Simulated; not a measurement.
**Single-point calculation of H₂**

System: H₂.
Method: PBEsol/aug-pcseg-1, RKS, dispersion D3(BJ)-ATM.

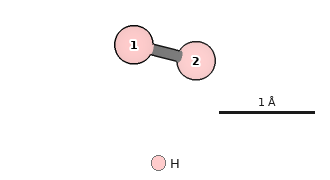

The structure (ball-and-stick view, seen at a tilt; atoms are numbered from 1 in the order of the input). Bond lengths as drawn: H–H 0.75 Å.

Input file
```yaml
crystal:
  periodic: [false, false, false]
  atoms:
    - {symbol: H, position_ang: [0.319300, -0.099200, 0.165500]}
    - {symbol: H, position_ang: [-0.319300, 0.099200, -0.165500]}
basis:
  gaussian:
    orbitals: aug-pcseg-1.json
    ghost_atoms: [{symbol: Si, position_ang: [-6.109560, -0.244170, -2.384870]}, {symbol: S, position_ang: [-4.073690, -0.257700, -2.959020]}, {symbol: H, position_ang: [-5.943380, -1.657080, -1.835610]}, {symbol: H, position_ang: [-4.033540, 0.978260, -3.490060]}]
hamiltonian:
  xc: {name: PBEsol}
  dispersion: d3bjatm
```

Run on 1 thread of Intel Xeon @ 2.50GHz (Skylake/Cascade Lake), 189 GiB of memory available, shared host.

Run as:
```bash
dft run run.yaml --threads 1 --pin off --max-ram 2610MiB --events-out events.jsonl --progress --plain --runs-dir runs
```

Output
```
Functional definition: PBEsol
  name "PBEsol"
  exchange = pbesol_x
  correlation = pbesol_c
659 factors; their error is unknown
mean field evaluation 1: about -30.7941 eV, gradient 8.8e0 eV
mean field evaluation 2: about -31.0890 eV, gradient 2.8e0 eV
mean field evaluation 4: about -31.1245 eV, gradient 3.9e-2 eV
mean field evaluation 8: about -31.1216 eV, gradient 6.3e-5 eV
mean field -31.12160899 eV, -1.1436980355 hartree, gradient 6.3e-5 eV, S^2 0.000000; 0 other end points of the search recorded, 0 dependent functions left out
reference -31.12163837 eV, -1.1436991150 hartree; 1, 1 occupied and 89, 89 virtual orbitals, 659 factors
Total energy: -31.12228144 eV, -1.1437227475 hartree
```

Summary

| quantity | value |
| --- | --- |
| outcome | converged |
| total energy | −1.143723 hartree |
| SCF energy | −1.143699 hartree |
| dispersion energy | −0.000024 hartree |
| basis functions | 90 |
| SCF solution under orbital rotations | stable |
| wall time | 1.6 s |
| peak memory | 0.11 GiB |
